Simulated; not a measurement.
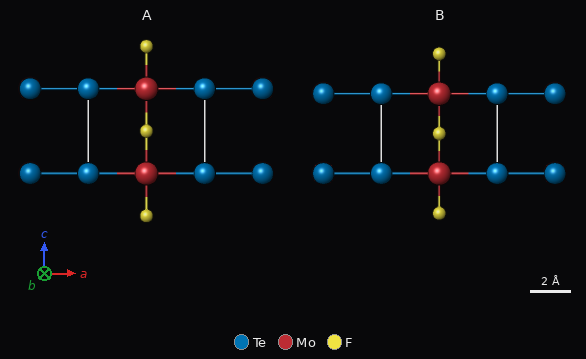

Two geometries of a crystal of Te$_{3}$MoF (a generated structure, set up in P4/mmm) (coarse preliminary run), drawn at one scale. One is the start of a relaxation, the other its converged end. Style: ball-and-stick. Shown: the cell of the calculation, along the b axis.

The calculation used DFT PBE, scalar-relativistic, plane waves, PAW. Set-up: plane-wave cutoff 420 eV; k-point mesh 4 × 4 × 4; occupations gaussian; smearing width 0.1 eV; collinear spin; cell and atoms relaxed; force threshold 0.04 eV/Å; at most 70 steps.

**Which of the two is the end point?**

Structure B is the relaxed one. The atoms keep their places relative to the cell (all moves are under 0.005 Å). The drawn cell changes as follows: a = b 5.938 → 5.915 Å (−0.4 %), c 4.331 → 4.076 Å (−5.9 %); the volume changes by −6.6 %. Some distances before and after: F–Mo 2.165 → 2.038 Å, Te–Te 2.969 → 2.957 Å, Mo–Te 2.969 → 2.957 Å. The space group stays P4/mmm (No. 123). The energy falls by 0.189 eV per cell of the calculation in 3 accepted moves (4 points after the start). All forces vanish by symmetry, so only the cell relaxes. Pressure: −2.65 GPa at the start and −0.09 GPa at the end. The SCF was repeated once at an unchanged geometry on a basis and grid sized afresh for the cell, which shifted the energy by 3.7 meV per cell of the calculation at most.

The PBE cell relaxation behind this (5 atoms in its input) took 75 s of wall time on one thread of Arm Neoverse V2, with a peak memory of 0.52 GiB. Command: `dft run input.yaml --threads 1 --pin off --max-ram 2560MiB --backend cpu --events-out ev --progress --plain --runs-dir out`. The host was shared, and the program was a development build.
